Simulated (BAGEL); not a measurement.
# CH2FN (SMILES [H]/N=C/F) at HF/6-31G(d) (density fitting with qzvpp-jkfit, spherical functions)

Aim: the electronic atomisation energy of CH2FN at HF/6-31G* (density fitting with qzvpp-jkfit, spherical functions), from 5 runs. 

The results are computed with BAGEL 1.2.2.

21 further runs of the same task are left out: 21 set aside as unsound or not needed.

## Step 1: The system as given

CH2FN: 5 atoms, total charge 0, spin state singlet. As SMILES, `[H]/N=C/F`. The coordinates come from a PBE0-D4/def2-TZVP relaxation.

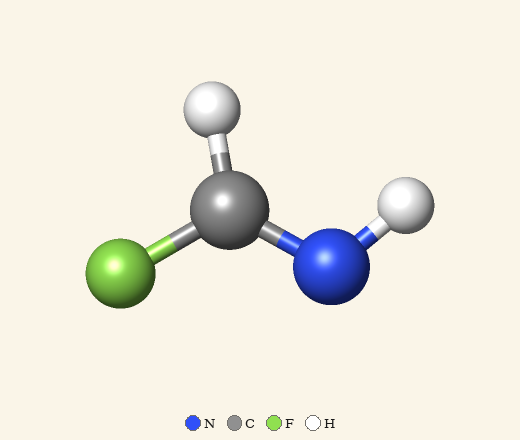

The structure, seen from a chosen angle (nitrogen blue, carbon grey, fluorine green, hydrogen white).

## Step 2: A single-point energy at HF/6-31G(d) (density fitting with qzvpp-jkfit, spherical functions)

input.json

```json
{ "bagel": [

{
  "title": "molecule",
  "basis": "6-31gs.json",
  "df_basis": "qzvpp-jkfit",
  "angstrom": true,
  "geometry": [
    { "atom": "N", "xyz": [   -0.719900,   -0.454400,   -0.439800 ] },
    { "atom": "C", "xyz": [    0.296500,   -0.034500,    0.137300 ] },
    { "atom": "F", "xyz": [    1.242400,   -0.884800,    0.520800 ] },
    { "atom": "H", "xyz": [   -1.343900,    0.314100,   -0.667300 ] },
    { "atom": "H", "xyz": [    0.574800,    0.986000,    0.407600 ] }
  ]
},
{ "title": "hf" },
{ "title": "print", "file": "orbitals.molden", "orbitals": true }

]}
```

The basis set 6-31G* is read from a file made from the Basis Set Exchange's data (not shown).

On the command line:

```
BAGEL_NUM_THREADS=1 BAGEL input.json > input.out
```

Standard output:

```text
* using 1 threads per process

  ===============================================================
  ===============================================================

  *** Geometry ***

  { "atom" : "N", "xyz" : [     -1.360414,     -0.858692,     -0.831102 ] },
  { "atom" : "C", "xyz" : [      0.560304,     -0.065196,      0.259459 ] },
  { "atom" : "F", "xyz" : [      2.347796,     -1.672030,      0.984169 ] },
  { "atom" : "H", "xyz" : [     -2.539603,      0.593563,     -1.261014 ] },
  { "atom" : "H", "xyz" : [      1.086215,      1.863270,      0.770252 ] },

  Number of auxiliary basis functions:      265

  Since a DF basis is specified, we compute 2- and 3-index integrals:
    o Being stored without compression. Storage requirement is 0.004 GB

  Number of basis functions:       46
  Number of electrons      :       24

    * METHOD: MOLECULE                             0.05

  *** RHF ***

  === Nuclear Repulsion ===
    68.5575689908

      * DIIS with orbital gradients will be used.

  === RHF iteration (6-31gs.json) ===
      0       -192.70568131          0.03442862           0.01
      1       -192.82217761          0.02260831           0.01
      2       -192.88886048          0.00246045           0.01
      3       -192.89041074          0.00097168           0.01
      4       -192.89061955          0.00033427           0.01
      5       -192.89067331          0.00017251           0.01
      6       -192.89068231          0.00006445           0.01
      7       -192.89068416          0.00001368           0.01
      8       -192.89068420          0.00000628           0.01
      9       -192.89068421          0.00000223           0.01
     10       -192.89068421          0.00000061           0.01
     11       -192.89068421          0.00000021           0.01
     12       -192.89068421          0.00000009           0.01
     13       -192.89068421          0.00000003           0.01
     14       -192.89068421          0.00000001           0.01
    * SCF iteration converged.

    * Permanent dipole moment:
           (    0.108523,    -1.250553,    -0.098645) a.u.

    * METHOD: HF                                   0.16

    * METHOD: PRINT                                0.00

  ===============================================================
```

Run time: 0.58 s. Hardware: 1 thread of Intel Xeon 6975P-C (Granite Rapids), shared host; peak memory 0.08 GiB.

## Step 3: The C atom at the same level

input.json

```json
{ "bagel" : [

{
  "title" : "molecule",
  "basis" : "6-31gs.json",
  "df_basis" : "qzvpp-jkfit",
  "angstrom" : "true",
  "geometry" : [
    { "atom" : "C", "xyz" : [       0.000000,       0.000000,       0.000000 ] }
  ]
},

{ "title" : "uhf", "nopen" : 2 },

{ "title" : "print", "file" : "orbitals.molden", "orbitals" : "true" }

]}
```

The basis set 6-31G* is read from a file made from the Basis Set Exchange's data (not shown).

Run the same way, it converges to -37.68057 Eh (log not shown).

## Step 4: The F atom at the same level

calc.json

```json
{ "bagel" : [

{
  "title" : "molecule",
  "basis" : "6-31gs.json",
  "df_basis" : "qzvpp-jkfit",
  "angstrom" : "true",
  "geometry" : [
    { "atom" : "F", "xyz" : [       0.000000,       0.000000,       0.000000 ] }
  ]
},

{
  "title" : "uhf",
  "nopen" : 1
},

{
  "title" : "print",
  "file" : "orbitals.molden",
  "orbitals" : "true"
}

]}
```

The basis set 6-31G* is read from a file made from the Basis Set Exchange's data (not shown).

Run the same way, it converges to -99.36340 Eh (log not shown).

## Step 5: The H atom at the same level

hf.json

```json
{ "bagel": [

{
  "title": "molecule",
  "basis": "6-31gs.json",
  "df_basis": "qzvpp-jkfit",
  "angstrom": true,
  "geometry": [
    { "atom": "H", "xyz": [       0.000000,       0.000000,       0.000000 ] }
  ]
},

{
  "title": "uhf",
  "nopen": 1
},

{
  "title": "print",
  "file": "orbitals.molden",
  "orbitals": true
}

]}
```

The basis set 6-31G* is read from a file made from the Basis Set Exchange's data (not shown).

On the command line:

```
BAGEL_NUM_THREADS=1 BAGEL hf.json > hf.out
```

Standard output:

```text
* using 1 threads per process

  ===============================================================
  ===============================================================

  *** Geometry ***

  { "atom" : "H", "xyz" : [      0.000000,      0.000000,      0.000000 ] },

  Number of auxiliary basis functions:       18

  Since a DF basis is specified, we compute 2- and 3-index integrals:
    o Being stored without compression. Storage requirement is 0.000 GB

  Number of basis functions:        2
  Number of electrons      :        1

    * METHOD: MOLECULE                             0.01

  *** Open-shell HF ***

  === Nuclear Repulsion ===
     0.0000000000

      * DIIS with orbital gradients will be used.

  === UHF iteration (6-31gs.json) ===
      0         -0.49072816          0.08996690           0.00
      1         -0.49744587          0.02923745           0.00
      2         -0.49815036          0.00947238           0.00
      3         -0.49823291          0.00000000           0.00
    * SCF iteration converged.

    * S^2 (UHF) is 0.7500

    * Permanent dipole moment:
           (    0.000000,     0.000000,     0.000000) a.u.

    * METHOD: UHF                                  0.01

    * METHOD: PRINT                                0.00

  ===============================================================
```

Run time: 0.4 s. Hardware: 1 thread of Intel Xeon 6975P-C (Granite Rapids), shared host; peak memory 0.08 GiB.

## Step 6: The N atom

input.json

```json
{ "bagel": [

{
  "title": "molecule",
  "basis": "6-31gs.json",
  "df_basis": "qzvpp-jkfit",
  "angstrom": true,
  "geometry": [
    { "atom": "N", "xyz": [    0.000000,    0.000000,    0.000000 ] }
  ]
},
{
  "title": "uhf",
  "nopen": 3
},
{
  "title": "print",
  "file": "orbitals.molden",
  "orbitals": true
}

]}
```

The basis set 6-31G* is read from a file made from the Basis Set Exchange's data (not shown).

Run the same way, it converges to -54.38500 Eh (log not shown).

## Step 7: Summary of results

Level: HF/6-31G* (density fitting with qzvpp-jkfit, spherical functions).

```
                     quantity          value
       molecule: total energy  -192.89068 Eh
      molecule: dipole moment         3.20 D
        molecule: HOMO energy      -12.44 eV
        molecule: LUMO energy        4.79 eV
      molecule: HOMO–LUMO gap       17.23 eV
         C atom: total energy   -37.68057 Eh
        C atom: dipole moment         0.00 D
                 C atom: ⟨S²⟩          2.005
         F atom: total energy   -99.36340 Eh
        F atom: dipole moment         0.00 D
                 F atom: ⟨S²⟩          0.753
         H atom: total energy    -0.49823 Eh
        H atom: dipole moment         0.00 D
                 H atom: ⟨S²⟩          0.750
         N atom: total energy   -54.38500 Eh
        N atom: dipole moment         0.00 D
                 N atom: ⟨S²⟩          3.755
electronic atomisation energy      12.660 eV
```

Taking the molecule apart into free atoms costs 12.66 eV (292 kcal/mol), before zero-point energy and without spin-orbit coupling. Hartree–Fock lacks the correlation of the bonding pairs, which as a rule makes this value much too low; in minimal bases other errors can mask that.
